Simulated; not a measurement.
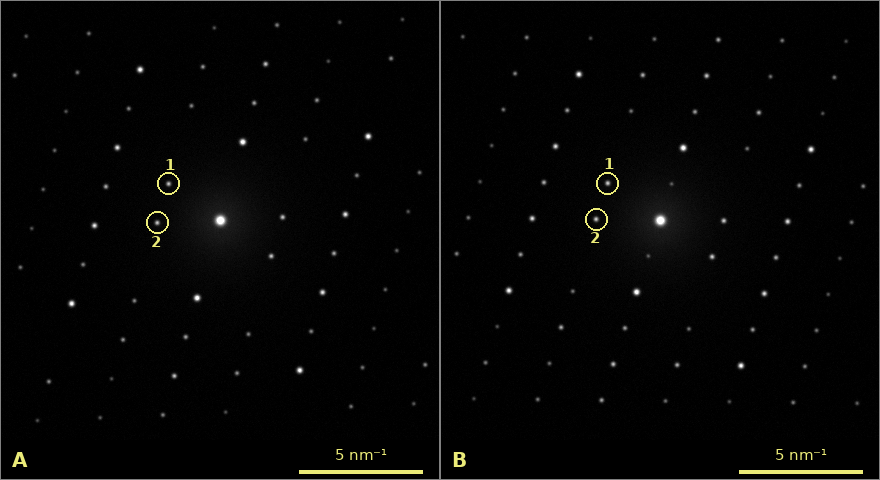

Kinematic electron diffraction patterns (300 kV, B = 0.5 Å², same scale) along [111] of the run's own cell, for the start and the end of one relaxation of Mg3Br with the program, DFT PBE, scalar-relativistic, plane waves, PAW. k mesh 6×6×8. The start is a generated model structure, and the relaxation ends in the nearest stationary point of its symmetry, not necessarily the ground state. Spot 1 is -1 0 1 and spot 2 is 0 -1 1 in both.

Start structure:

```yaml
crystal:
  lattice:
    - [6.95917, 0.00000, 0.00000]
    - [-3.47959, 6.02682, 0.00000]
    - [0.00000, 0.00000, 5.11434]
  atoms:
    - { symbol: Mg, position: [0.84443, 0.68886, 0.25000] }
    - { symbol: Mg, position: [0.15557, 0.84443, 0.75000] }
    - { symbol: Mg, position: [0.31114, 0.15557, 0.25000] }
    - { symbol: Mg, position: [0.15557, 0.31114, 0.75000] }
    - { symbol: Mg, position: [0.84443, 0.15557, 0.25000] }
    - { symbol: Mg, position: [0.68886, 0.84443, 0.75000] }
    - { symbol: Br, position: [0.33333, 0.66667, 0.25000] }
    - { symbol: Br, position: [0.66667, 0.33333, 0.75000] }
```

> Which pattern belongs to the start structure, and which to the relaxed one?

A is the start: its cell gives d(1) = 3.900 Å, d(2) = 3.900 Å and an angle of 37.8°. B is the relaxed structure, with d(1) = 3.833 Å (-1.7 %), d(2) = 3.833 Å (-1.7 %) and 34.5°.

> Name reflections whose intensity changes strongly on relaxation.

3 -4 1 goes from 8 to 14 % of the strongest spot.

> What did the relaxation do to the structure and the energy?

The volume changed by +7.1 % to 28.71 Å³ an atom; with the mean shift removed, the atoms moved by up to 0.12 Å relative to the cell; the space group stayed P6_3/mmc (No. 194); the free energy fell by 13 meV an atom. Relaxed cell: a = 7.463 Å, b = 7.463 Å, c = 4.761 Å, α = 90.00°, β = 90.00°, γ = 120.00°.

Run time: the PBE cell relaxation behind this (8 atoms in its input) took 1.8 min (wall time) on one thread of Intel Xeon Platinum 8581C (Emerald Rapids), with a peak memory of 0.62 GiB. Command: `dft run input.yaml --threads 1 --pin off --max-ram 2560MiB --backend cpu --events-out ev --progress --plain --runs-dir out`. The host was shared with other jobs. The program was a development build.
